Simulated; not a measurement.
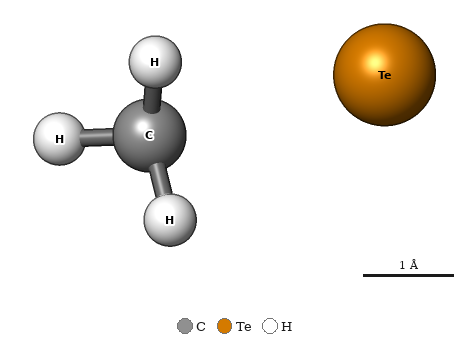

**Figure 1.** The structure as given in the input (ball-and-stick view, seen at a tilt). Sticks are drawn by distance; a stretched bond gets none, so the picture shows separate pieces. Bond lengths as drawn: C–H 1.09 Å.

# CH3Te: single-point calculation

System: CH3Te, multiplicity 2.
Method: r2SCAN0/STO-3G, UKS.

A bond length was changed on purpose from its optimised value. The run did not end well.

**Input**
```yaml
crystal:
  periodic: [false, false, false]
  atoms:
    - {symbol: C, position_ang: [-2.319752, -0.330394, -0.076198]}
    - {symbol: Te, position_ang: [1.912000, 0.238200, 0.073400]}
    - {symbol: H, position_ang: [-2.572652, -1.339094, 0.241402]}
    - {symbol: H, position_ang: [-2.818352, 0.415106, 0.538702]}
    - {symbol: H, position_ang: [-2.614652, -0.194794, -1.117998]}
basis:
  gaussian: {orbitals: STO-3G}
magnetization: {spin_polarized: true, initial_magnetization: 1}
hamiltonian: {xc: {name: r2SCAN0}}
accuracy: high
```

Hardware: 1 thread of Intel Xeon @ 2.90GHz (Ice Lake), 32 GiB of memory available, shared host.

Run as:
```bash
dft run run.yaml --threads 1 --pin off --max-ram 2610MiB --events-out events.jsonl --progress --plain --runs-dir runs
```

**The program's output**
```
Functional definition: r2SCAN0
  name "r2SCAN0"
  parameter a = 0.25
  parameter k0 = 0.174
  parameter k1 = 0.065
  parameter a1 = 4.9479
  exchange = (1 - a)*r2scan_x(k0 = k0, k1 = k1, a1 = a1) + a*exact_x
  correlation = r2scan_c
429 factors; integrals over basis functions are off by at most 1.2e-8 eV
mean field evaluation 1: about -179281.3617 eV, gradient 1.4e1 eV
mean field evaluation 2: about -179272.1316 eV, gradient 3.3e1 eV
mean field evaluation 4: about -179248.5178 eV, gradient 2.9e1 eV
mean field evaluation 8: about -179290.7322 eV, gradient 4.4e-2 eV
mean field evaluation 16: about -179290.6716 eV, gradient 1.6e-4 eV
mean field evaluation 32: about -179290.6716 eV, gradient 7.5e-6 eV
mean field evaluation 64: about -179290.1769 eV, gradient 2.1e-2 eV
mean field evaluation 96: about -179290.6716 eV, gradient 8.2e-3 eV
```

**What the run reported**

```csv
quantity,value
outcome,stopped at the time limit
wall time,88 s
peak memory,0.3 GiB
```

**Diagnosis**

The run was cut off by its time limit, so the output is incomplete.
